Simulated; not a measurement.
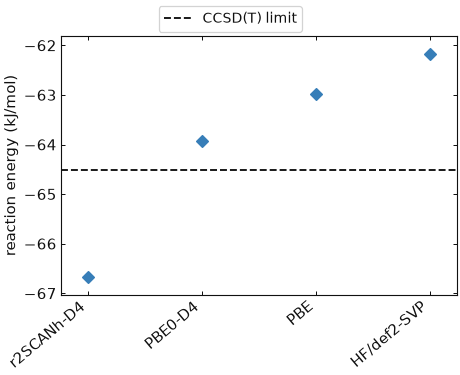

Electronic reaction energy of CH₄BrClOSi (C[Si](O)(Cl)Br) + CH₃F₃Ge ([CH3][Ge]([F])([F])[F]) → CH₄ClFOSi (C[Si](O)(F)Cl) + CH₃BrF₂Ge ([CH3][Ge]([F])([F])[Br]) (SMILES in brackets) at several levels (functionals in def2-TZVPP unless a basis is named), isolated molecules at PBE0-D4 triple-zeta geometries, minima by their frequencies, no zero-point or thermal terms. The line is frozen-core CCSD(T) at the basis limit (MP2 extrapolated from triple and quadruple zeta, plus CCSD(T) less MP2 in a smaller set). No dispersion term is added to PBE. The distance of HF/def2-SVP to the limit includes basis error.

### What range do the values span, the line included?

From −66.7 kJ/mol (r2SCANh-D4) to −62.2 kJ/mol (HF/def2-SVP).

### Give the values.

| level | kJ/mol | less CCSD(T) limit |
| --- | --- | --- |
| r2SCANh-D4 | −66.7 | −2.2 |
| PBE0-D4 | −63.9 | 0.6 |
| PBE | −63.0 | 1.5 |
| HF/def2-SVP | −62.2 | 2.4 |
| CCSD(T) limit | −64.5 | 0.0 |

Caveats: no scalar relativity up to krypton; outer-core shells are correlated without core-valence functions, which makes the correlated values less sure.
